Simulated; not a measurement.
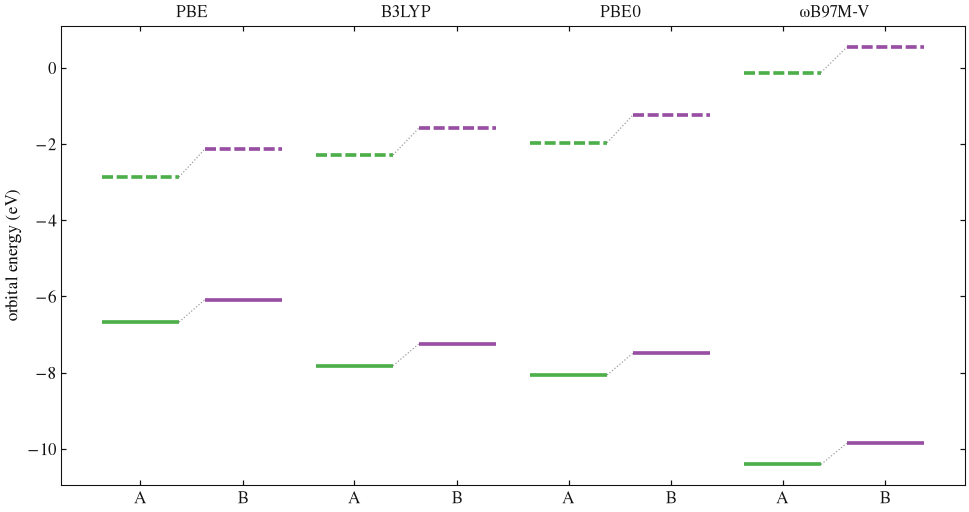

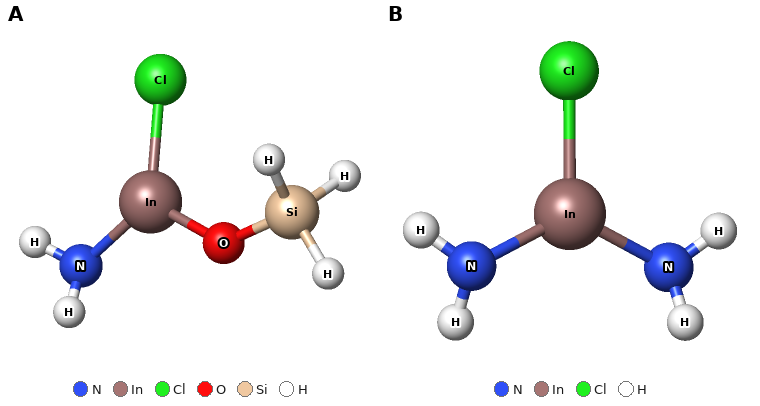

One change: A, InSiNH₅OCl (SMILES [NH2][In]([Cl])[O][SiH3]), becomes B, InN₂H₄Cl (SMILES [NH2][In]([NH2])[Cl]). SiH₃O (bound through O) on In is replaced by NH₂. HOMO (solid) and LUMO (dashed) computed in def2-TZVPP at PBE0-D4/def2-TZVP geometries, both minima by their frequencies, gas phase. Empty levels above zero depend strongly on the basis.

What does the change do to HOMO and LUMO?

PBE: the HOMO rises by 0.59 eV, the LUMO rises by 0.73 eV, and the separation goes from 3.81 to 3.95 eV. B3LYP: the HOMO rises by 0.57 eV, the LUMO rises by 0.71 eV, and the separation goes from 5.53 to 5.66 eV. PBE0: the HOMO rises by 0.57 eV, the LUMO rises by 0.72 eV, and the separation goes from 6.09 to 6.25 eV. ωB97M-V: the HOMO rises by 0.55 eV, the LUMO rises by 0.67 eV, and the separation goes from 10.28 to 10.39 eV.

Do the functionals agree on the effect?

They agree on the direction for both levels; the HOMO shift lies between 0.55 and 0.59 eV and the LUMO shift between 0.67 and 0.73 eV, while the separations themselves differ by up to 6.5 eV between functionals.

Known limits of this run: core potentials past krypton; spin-orbit coupling is left out, and with In it can shift these values; one conformer of each flexible molecule.
